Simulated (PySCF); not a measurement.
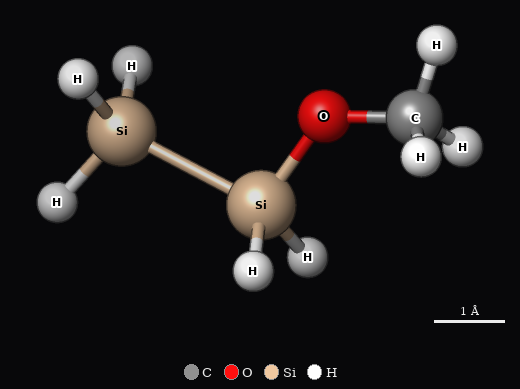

*The starting structure (ball-and-stick view, seen at a tilt).*

## CH8OSi2: geometry relaxation

- system: CH8OSi2, SMILES CO[SiH2][SiH3]
- method: PBE0-D3(BJ)/def2-SVP geometry optimisation, gas phase (PySCF 2.14.0)

It belongs to a series of runs on one base structure; here: H on Si replaced by OCH3.

Log:
```
step   0  E = -696.48393399  max force = 0.024937
step   1  E = -696.49141796  max force = 0.003305
step   2  E = -696.49164135  max force = 0.000957
step   3  E = -696.49168775  max force = 0.000989
step   4  E = -696.49170248  max force = 0.000559
step   5  E = -696.49171024  max force = 0.000244
optimisation converged
```

Trajectory as extended XYZ (Å, eV, eV/Å), 6 frames, from step=0 to step=5:
```
12
Properties=species:S:1:pos:R:3:forces:R:3 step=0 energy=-18952.29318
C    -2.1243    0.5676    0.1380   -0.7670   1.2823  -0.3587
O    -0.7862    0.4906    0.3934    0.0887   1.1669   0.6550
Si    0.2024   -0.7386    0.0349    1.0094  -0.4644   0.1068
Si    2.2367    0.0710    0.8646   -0.6317  -0.2393   0.2933
H    -2.4995    1.5484    0.4984   -0.0107  -0.2508  -0.0576
H    -2.6982   -0.2043    0.6300   -0.4534  -0.6984   0.3892
H    -2.3294    0.5310   -0.9396   -0.1796  -0.1027  -0.3072
H     0.1899   -1.0102   -1.4088    0.1480  -0.0880  -0.6244
H    -0.2903   -1.9743    0.6693    0.0035  -0.4848   0.3018
H     2.2131    0.3267    2.3213   -0.2140  -0.0069   0.3200
H     3.2362   -0.9396    0.6393    0.9071  -0.8071  -0.2021
H     2.6892    1.3033    0.2433    0.0997   0.6933  -0.5161
12
Properties=species:S:1:pos:R:3:forces:R:3 step=1 energy=-18952.49683
C    -2.2033    0.6359    0.1300    0.1699  -0.1562   0.0574
O    -0.8302    0.5858    0.4200    0.0003  -0.0105  -0.0006
Si    0.2091   -0.6764    0.0652   -0.1595   0.0818   0.0065
Si    2.3183   -0.0309    0.8594   -0.0340   0.0265   0.0208
H    -2.6066    1.5943    0.4857    0.0148   0.0581   0.0290
H    -2.7653   -0.1746    0.6344    0.0523   0.0278  -0.0404
H    -2.4002    0.5680   -0.9546    0.0016  -0.0243  -0.0417
H     0.2349   -0.9343   -1.4132    0.0040  -0.0187   0.0022
H    -0.2533   -1.9381    0.7338    0.0061  -0.0164  -0.0173
H     2.2337    0.2003    2.3339    0.0157   0.0360  -0.0007
H     3.3541   -1.0860    0.6144   -0.0817  -0.0058  -0.0409
H     2.7493    1.2279    0.1772    0.0104   0.0018   0.0257
12
Properties=species:S:1:pos:R:3:forces:R:3 step=2 energy=-18952.50291
C    -2.1906    0.6309    0.1313    0.0310  -0.0273   0.0056
O    -0.8233    0.5932    0.4281    0.0492   0.0323   0.0282
Si    0.2025   -0.6722    0.0685   -0.0164  -0.0014  -0.0015
Si    2.3064   -0.0239    0.8601   -0.0138   0.0148   0.0193
H    -2.6007    1.5886    0.4865   -0.0147  -0.0065  -0.0092
H    -2.7445   -0.1853    0.6314   -0.0114   0.0007  -0.0071
H    -2.3797    0.5585   -0.9557   -0.0137  -0.0007  -0.0061
H     0.2274   -0.9306   -1.4099   -0.0049  -0.0099   0.0005
H    -0.2599   -1.9360    0.7337   -0.0044  -0.0053  -0.0127
H     2.2367    0.2089    2.3355    0.0103   0.0169  -0.0071
H     3.3203   -1.0924    0.5973   -0.0164  -0.0159  -0.0210
H     2.7459    1.2325    0.1797    0.0054   0.0023   0.0111
12
Properties=species:S:1:pos:R:3:forces:R:3 step=3 energy=-18952.50417
C    -2.1867    0.6270    0.1317   -0.0222  -0.0077  -0.0247
O    -0.8214    0.6018    0.4372   -0.0042   0.0509   0.0295
Si    0.1997   -0.6649    0.0744    0.0269  -0.0280  -0.0062
Si    2.3055   -0.0210    0.8605    0.0003  -0.0011   0.0051
H    -2.6111    1.5801    0.4826    0.0005  -0.0051  -0.0015
H    -2.7375   -0.1945    0.6262   -0.0064  -0.0061   0.0074
H    -2.3694    0.5522   -0.9568   -0.0011   0.0029   0.0031
H     0.2201   -0.9234   -1.4041   -0.0008  -0.0016  -0.0008
H    -0.2656   -1.9300    0.7352   -0.0022  -0.0003  -0.0030
H     2.2516    0.2126    2.3361    0.0047   0.0026  -0.0031
H     3.3029   -1.1011    0.5820    0.0033  -0.0071  -0.0057
H     2.7524    1.2331    0.1813    0.0011   0.0006   0.0000
12
Properties=species:S:1:pos:R:3:forces:R:3 step=4 energy=-18952.50458
C    -2.1881    0.6239    0.1314   -0.0282  -0.0025  -0.0191
O    -0.8239    0.6089    0.4446   -0.0086   0.0287   0.0176
Si    0.1981   -0.6576    0.0801    0.0211  -0.0196  -0.0049
Si    2.3085   -0.0207    0.8597    0.0039  -0.0051  -0.0025
H    -2.6220    1.5734    0.4802    0.0018  -0.0019   0.0012
H    -2.7359   -0.2021    0.6223   -0.0005  -0.0020   0.0050
H    -2.3647    0.5487   -0.9582    0.0032   0.0014   0.0046
H     0.2152   -0.9156   -1.3986    0.0020   0.0031  -0.0011
H    -0.2686   -1.9236    0.7382    0.0005   0.0017   0.0027
H     2.2665    0.2124    2.3355    0.0020  -0.0031  -0.0001
H     3.2961   -1.1076    0.5710    0.0035  -0.0002   0.0006
H     2.7594    1.2319    0.1802   -0.0005  -0.0005  -0.0039
12
Properties=species:S:1:pos:R:3:forces:R:3 step=5 energy=-18952.50479
C    -2.1917    0.6207    0.1316   -0.0125   0.0003  -0.0063
O    -0.8285    0.6157    0.4530   -0.0028  -0.0027   0.0033
Si    0.1966   -0.6496    0.0866    0.0013  -0.0011  -0.0014
Si    2.3130   -0.0210    0.8572    0.0026  -0.0015  -0.0042
H    -2.6347    1.5663    0.4792    0.0022   0.0002   0.0020
H    -2.7361   -0.2101    0.6185    0.0023   0.0011   0.0012
H    -2.3610    0.5459   -0.9590    0.0017  -0.0002   0.0022
H     0.2109   -0.9060   -1.3926    0.0023   0.0045  -0.0007
H    -0.2696   -1.9165    0.7431    0.0023   0.0021   0.0044
H     2.2835    0.2101    2.3336    0.0005  -0.0043   0.0009
H     3.2921   -1.1133    0.5589    0.0010   0.0023   0.0022
H     2.7662    1.2300    0.1763   -0.0008  -0.0009  -0.0038
```

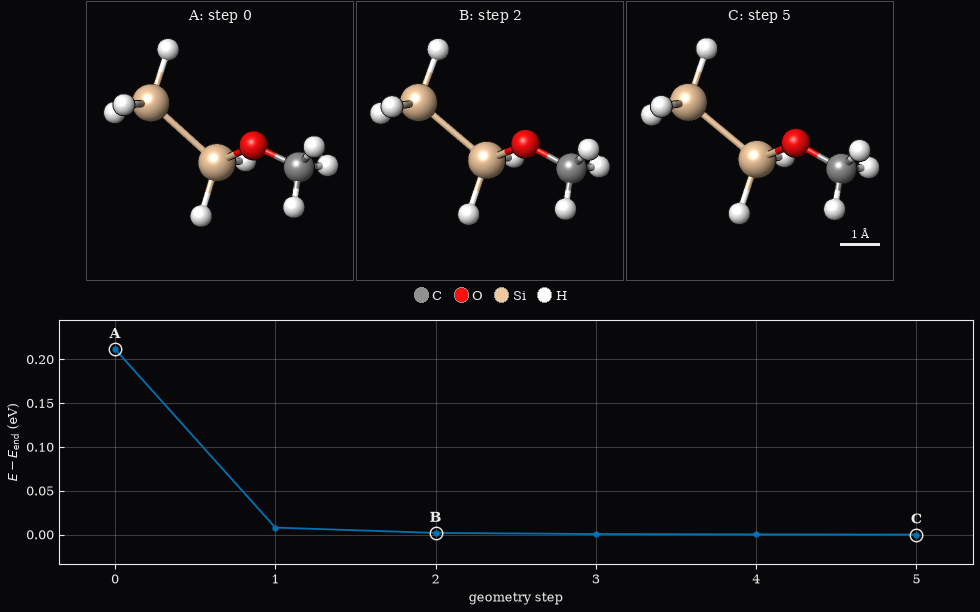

*Frames of the relaxation (ball-and-stick view, seen at a tilt) above the curves, on which the letters mark them (steps are counted from 0).*

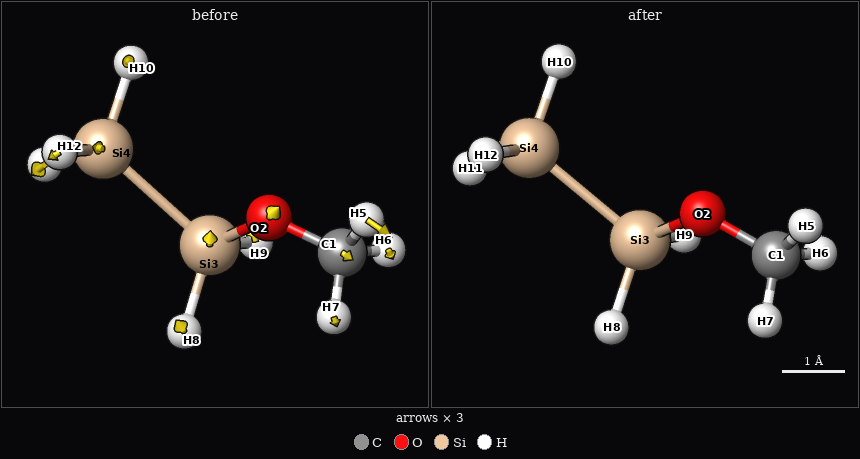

*Before (left) and after (right) the relaxation, at one scale (ball-and-stick view, seen at a tilt). The yellow arrows give the displacements, magnified 3 times.*

H5 moves most after the best rigid fit: 0.17 Å. Largest moves by element: H 0.17 Å, O 0.13 Å, Si 0.11 Å, C 0.08 Å. Among the contacts that change: Si4–H11 1.439 → 1.497 Å, O2–Si3 1.618 → 1.669 Å, Si4–H12 1.452 → 1.495 Å, C1–O2 1.364 → 1.401 Å. Among the angles that change: O2–Si3–Si4 100.9° → 106.2°, Si3–Si4–H12 114.4° → 110.4°, Si4–Si3–H8 114.8° → 111.2°. The energy falls by 0.212 eV in 5 geometry steps. Largest force component: 1.3 eV/Å at the start, 0.013 eV/Å at the end. (Atoms are counted from 1 in the order of the input.)

The run was set up as follows.

Input:
```
{"job": {"xc": "PBE0", "basis": "def2-SVP", "d3": "d3bj", "grid": 1, "shake": 0.01, "kind": "geom"}, "charge": 0, "multiplicity": 1}
C     -2.124340     0.567600     0.138030
O     -0.786200     0.490620     0.393420
Si     0.202400    -0.738560     0.034910
Si     2.236660     0.071010     0.864580
H     -2.499470     1.548390     0.498390
H     -2.698240    -0.204280     0.629980
H     -2.329360     0.531030    -0.939640
H      0.189920    -1.010180    -1.408830
H     -0.290250    -1.974320     0.669290
H      2.213090     0.326730     2.321330
H      3.236240    -0.939570     0.639340
H      2.689230     1.303250     0.243280
```

The first line tells a small driver script what to run in PySCF; the rest is the geometry in Å.

Run as:
```bash
OMP_NUM_THREADS=1 python <driver script> task.json out
```

Results in brief:

| quantity | value |
| --- | --- |
| outcome | converged |
| total energy | −696.491710 hartree |
| dipole moment | 1.13 D |
| point group | Cs |
| hardware | 1 CPU thread, shared host |
| wall time | 19 s |
| peak memory | 0.42 GiB |

Hardware used: one thread of Arm Neoverse V2. The machine was shared with other jobs.
